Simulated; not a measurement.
# F-SiC-H chair under Ta2NF2 MXene, AA': dipole of the cell against applied field, fitted and tested on a withheld row

System: F-SiC-H chair under Ta2NF2 MXene, AA', 1 H, 1 C, 1 Si, 3 F, 2 Ta and 1 N in the cell. Cell as run: a = 3.216, b = 3.216, c = 28.281 Å, angles 90.0, 90.0, 120.0°, 9 atoms. From the study “Stack of F-SiC-H chair under Ta2NF2 MXene, upper layer turned by 180° in a perpendicular field”.

Method: plane-wave DFT, PBE-D3(BJ), built-in PAW; response to a field along the normal, atoms held. The program's warnings: vacuum below Fermi, vacuum density over bound and xc potential rough in thin density. There is no gap over 0.03 eV, with or without the field. The first relaxation ran with spin and lost its moment, and the later runs have none; other magnetic states were not tried. Spin-orbit coupling is left out, which matters for the bands of elements this heavy.

The table, with one value held back:

| applied field (V/Å) | dipole of the cell (e·Å) |
| --- | --- |
| -0.25 | -0.2653 |
| -0.03 | -0.1136 |
| 0 | -0.0918 |
| 0.03 | -0.0699 |
| 0.15 | ? |
| 0.25 | 0.0955 |

Fit the rows given and predict the dipole of the cell at applied field = 0.15 V/Å.

**Law.** In a weak field the induced dipole is proportional to the field, so the points should lie on a straight line whose intercept is the permanent dipole. In symbols, p = c0 + c1 F, with dipole of the cell in e·Å.

**Fit.** Least squares on 5 rows: the means are 0 for F and -0.08902 for the value; the sums about the means are Sxx = 0.1268 and Sxy = 0.091511. So c1 = Sxy/Sxx = 0.721696 and c0 = -0.08902 − c1 × 0 = -0.08902.

| applied field (V/Å) | computed | fit | computed − fit |
| --- | --- | --- | --- |
| -0.25 | -0.2653 | -0.26944 | 0.00414 |
| -0.03 | -0.1136 | -0.11067 | -0.00293 |
| 0 | -0.0918 | -0.08902 | -0.00278 |
| 0.03 | -0.0699 | -0.06737 | -0.00253 |
| 0.25 | 0.0955 | 0.09140 | 0.00410 |

The slope, 0.722 e Å²/V, is the response of the cell; times 14.40 eV Å it is a polarisability volume α of 10.4 Å³. Over the cell's area of 8.959 Å², 4πα/A = 14.6 Å, which in a slab model is d (1 − 1/ε).

**Prediction.** At applied field = 0.15 V/Å the law predicts 0.01923 e·Å. The computed value is 0.0189 e·Å, 0.00033 below the prediction. The row lies between fitted rows, so this is an interpolation. The miss is smaller than the rms residual of the fit, 0.00337.

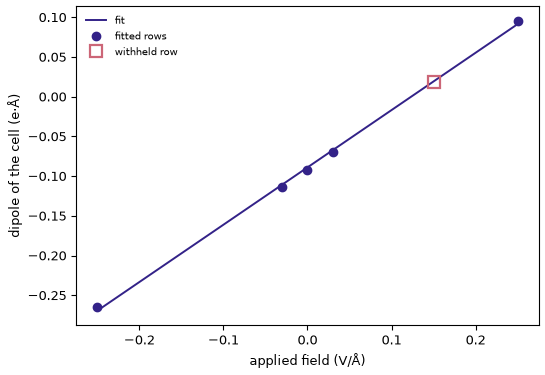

The rows, the fitted law and the withheld row.

Wall times in the study that this comes from, which may hold more runs than are used here (PBE-D3(BJ), Ta2SiHCNF3, 9 atoms, k-mesh 18×18×1, cutoff 420 eV), all on 4 threads of Intel Xeon Platinum 8488C (Sapphire Rapids), shared host:

| run | runs | wall time |
| --- | --- | --- |
| SCF, bands and DOS | 2 | 47 to 53 s each |
| SCF and bands | 4 | 24 to 29 s each |

[Hosts, paths, dates, database ids (printed as entryN), source tags and the programs' standing remarks are cut or masked in the printed files.]

[Maps of the electrostatic potential energy from the program leave out the sawtooth potential of an applied field or a dipole correction, so their vacuum need not be flat; planar profiles and work functions include it.]
